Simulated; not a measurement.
# How bonds meet in amorphous In₂O₃

Amorphous In₂O₃ at 6.21 g/cm³. 75 atoms were held at 2600 K for 0.7 ps with the machine-learned potential MACE-MP-0b2 and cooled to 300 K within 2.7 ps, which gives the atoms little time to settle. After that the atoms were relaxed with PBE in the fixed cell. The density was set from the start.

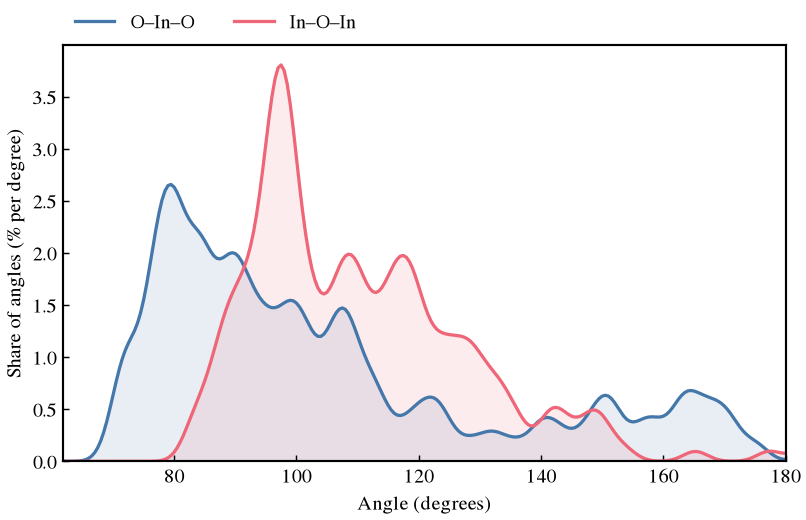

The O–In–O angles average 105.0° with a standard deviation of 28.5°; 15 of the 30 In atoms have five neighbours, 11 six, 3 four and 1 seven, counted to 2.7 Å. The In–O–In angles average 110.1° with a standard deviation of 17.3°. The curves are smoothed by 2°.

Unless a measurement is named, the values are calculated.

Measured cost: 6.7 min on 4 threads of Arm Neoverse V1, shared host (relaxation of atoms, PBE, In2O3, 75 atoms, k-mesh 1×1×1, cutoff 420 eV).
